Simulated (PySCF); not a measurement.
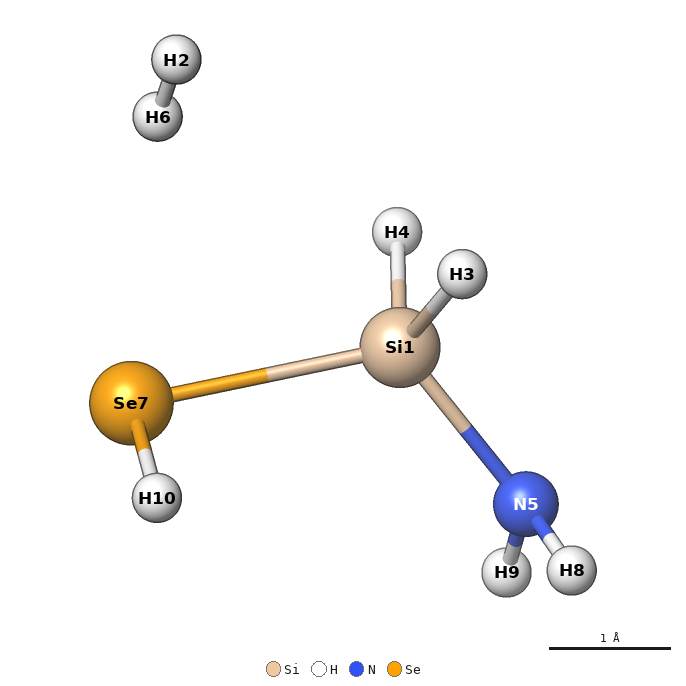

Computed geometry: PBE0-D4/def2-TZVP optimisation. No frequency run is at hand to confirm it as a minimum.

List the bonds and their lengths.

```tsv
bond	length (Å)
Si1–H3	1.482
Si1–H4	1.482
Si1–N5	1.711
Si1–Se7	2.294
H2–H6	0.748
N5–H8	1.008
N5–H9	1.008
Se7–H10	1.469
```

Run time: a run of the PBE0-D4/def2-TZVP calculation behind this (10 atoms in its input) took 8.8 min of wall time on 4 threads of Arm Neoverse V2. The host was shared with other jobs, which can slow a run.
